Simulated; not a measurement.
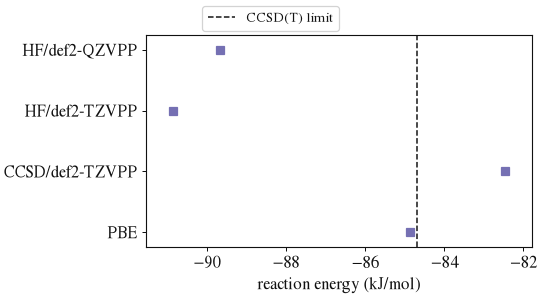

Electronic reaction energy of CH₇AlN₂ (C[NH][AlH][NH2]) + HCl (Cl) → CH₅AlClN (C[NH][AlH][Cl]) + NH₃ (N) (SMILES in brackets) at several levels (functionals in def2-TZVPP unless a basis is named), isolated molecules at PBE0-D4 triple-zeta geometries, minima by their frequencies, no zero-point or thermal terms. The line is frozen-core CCSD(T) at the basis limit (MP2 extrapolated from triple and quadruple zeta, plus CCSD(T) less MP2 in a smaller set). The distance of CCSD/def2-TZVPP to the limit includes basis error.

What range do the values span, the line included?

From −90.9 kJ/mol (HF/def2-TZVPP) to −82.5 kJ/mol (CCSD/def2-TZVPP).

Give the values.

```tsv
level	kJ/mol	less CCSD(T) limit
HF/def2-QZVPP	−89.7	−5.0
HF/def2-TZVPP	−90.9	−6.2
CCSD/def2-TZVPP	−82.5	2.2
PBE	−84.9	−0.2
CCSD(T) limit	−84.7	0.0
```

Known limits of this run: one conformer of each flexible molecule.
